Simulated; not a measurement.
SnH$_{5}$OCl: several calculations on one system

**1. Relaxation**

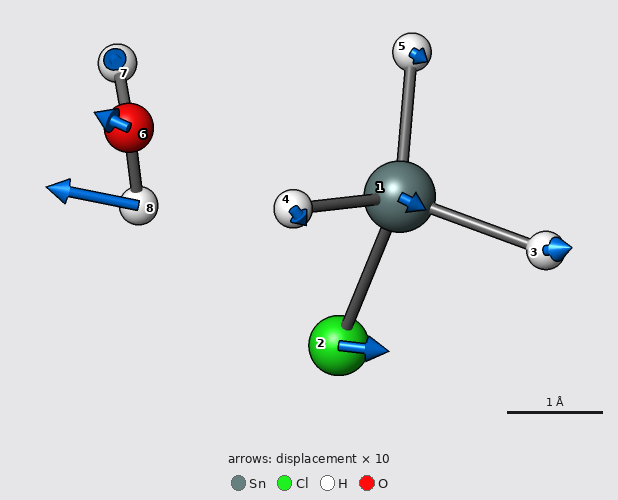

A relaxation of SnH5OCl. The starting structure is drawn; blue arrows show the displacements, magnified 10 times. The two geometries are superimposed by the best rigid fit.

Style: ball-and-stick. Shown at a tilt.

The run was meant to prepare an end point of a later path (reaction) calculation, from a guessed geometry; whether the relaxed structure still is that end point isn't judged here.

Method: RHF/def2-SVP. Settings: no spin polarisation; force threshold 0.03 eV/Å; at most 50 steps.

Question: Atoms of which element are displaced furthest, and by how much?

Answer: Hydrogen: up to 0.10 Å, against 0.06 Å for chlorine.

Question: What did the optimiser do to the structure, and how much energy did it gain?

Answer: The energy falls by 1.85 kJ/mol in 5 accepted moves (6 points after the start). The largest force component goes from 1.1 to 0.0043 eV/Å. The line search rejected the trial step at point 4 of the run, counted from 0. The largest move after the best rigid fit is that of H8, 0.10 Å. By element the largest moves are H 0.10 Å, Cl 0.06 Å, O 0.04 Å, Sn 0.03 Å. Among the contacts that change: Sn1–O6 3.160 → 3.235 Å, O6–H8 0.970 → 0.947 Å, Sn1–Cl2 2.404 → 2.385 Å. Cost: 9.5 s on 1 thread of Intel(R) Xeon(R) 6975P-C (Granite Rapids), on a shared host, peak memory 0.18 GiB.

Limits of the set-up: the start holds two separate molecules, 2.6 Å apart at their closest, whose relative position is a soft coordinate and is computed without a dispersion correction; Hartree-Fock leaves out electron correlation.

**2. Relaxation**

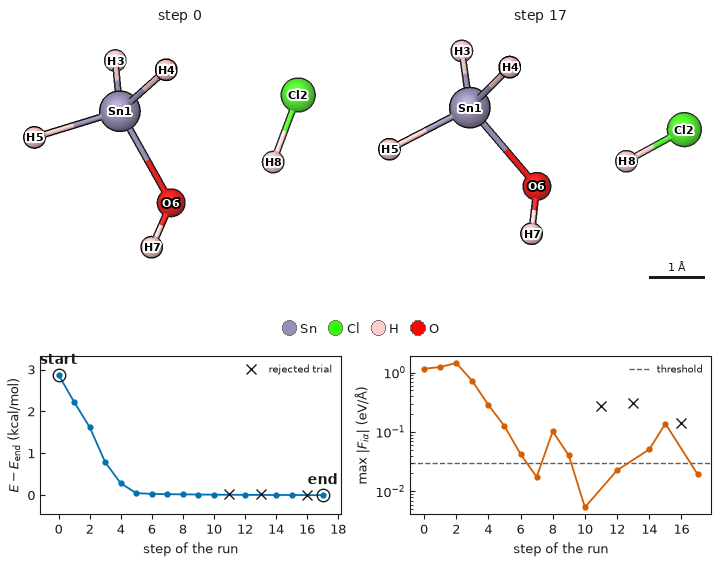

First and last geometry of a relaxation of SnH$_{5}$OCl, with the history of the run. A ball-and-stick model, seen at a tilt.

The run was meant to prepare an end point of a later path (reaction) calculation, from a guessed geometry; whether the relaxed structure still is that end point isn't judged here.

Method: RHF/def2-SVP. Set-up: no spin polarisation; force threshold 0.03 eV/Å; at most 50 steps.

Question: Read the history and describe the run.

Answer: It converged. Cl2 moves most after the best rigid fit: 0.83 Å. By element the largest moves are Cl 0.83 Å, H 0.44 Å, O 0.33 Å, Sn 0.21 Å. Near-neighbour distances that change, for instance: Cl2–H8 1.323 → 1.290 Å, Sn1–O6 1.972 → 1.991 Å, Sn1–H5 1.714 → 1.707 Å. Bond angles that change, for instance: H3–Sn1–O6 107.4° → 104.5°. Over 14 accepted moves (17 points after the start) the energy falls by 2.87 kcal/mol. Largest force component: 1.2 eV/Å at the start, 0.019 eV/Å at the end. The line search rejected the trial steps at points 11, 13, 16 of the run, counted from 0. The forces were under the threshold at step 7 (counted from 0), but the run went on from there.

Limits of the set-up: the start holds two separate molecules, 2.2 Å apart at their closest, whose relative position is a soft coordinate and is computed without a dispersion correction; Hartree-Fock leaves out electron correlation.

**3. Path**

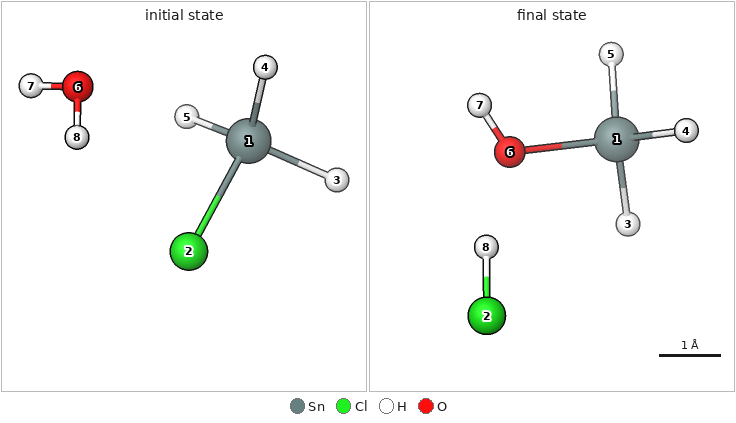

The two relaxed end points of a path for SnH₅OCl, made up at the start of SnH3Cl and H₂O. Style: ball-and-stick. Shown at a tilt.

Theory: RHF/def2-SVP.

Settings: 7 movable images; climbing image; force threshold 0.03 eV/Å; iteration limit 60.

Start:
```xyz
8

Sn    0.3567    0.0408   -0.1378
Cl    0.3009   -0.0989    2.2430
H     2.0270    0.0595   -0.4916
H    -0.3826    1.4979   -0.5818
H    -0.3666   -1.3694   -0.7428
O    -2.7119   -0.0090    0.8842
H    -3.2042   -0.8162    0.8766
H    -2.3635    0.0656    1.7621
```

End:
```xyz
8

Sn   -0.2589   -0.0973   -0.6463
Cl   -0.9010    0.6753    3.6000
H     1.2350   -0.5557    0.0159
H    -0.3725    1.5731   -0.9563
H    -0.6925   -1.0256   -2.0120
O    -1.5862   -0.5275    0.7743
H    -2.4633   -0.7688    0.5165
H    -1.3047    0.0968    2.5198
```

What barrier does the band find between them, and by what path?

Answer. Forward barrier 1.30 eV, backward barrier 0.41 eV, with image 4 at the top; the reaction energy is +0.89 eV. Breaking: O6–H8 (0.95 → 1.15 at the top → 1.88 Å), Sn1–Cl2 (2.39 → 3.36 at the top → 4.36 Å). Forming: Cl2–H8 (2.71 → 1.59 at the top → 1.29 Å), Sn1–O6 (3.23 → 2.08 at the top → 1.99 Å). The band converged in 30 iterations, with a climbing image at the top.

Energies of the converged images:

| image | path (Å) | E (eV) |
| --- | --- | --- |
| 0 | 0.00 | 0.000 |
| 1 | 1.03 | 0.063 |
| 2 | 2.07 | 0.323 |
| 3 | 3.10 | 0.819 |
| 4 | 4.13 | 1.303 |
| 5 | 4.65 | 0.979 |
| 6 | 5.17 | 0.899 |
| 7 | 5.69 | 0.894 |
| 8 | 6.21 | 0.893 |

The geometry at the top of the path:

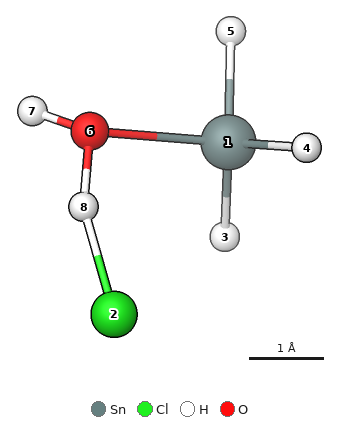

Limits of the set-up: the start holds two separate molecules, 2.7 Å apart at their closest, whose relative position is a soft coordinate and is computed without a dispersion correction; Hartree-Fock leaves out electron correlation.

The run took 3.9 min on 1 thread of Intel(R) Xeon(R) 6975P-C (Granite Rapids), with other jobs on the host, peak memory 0.19 GiB.
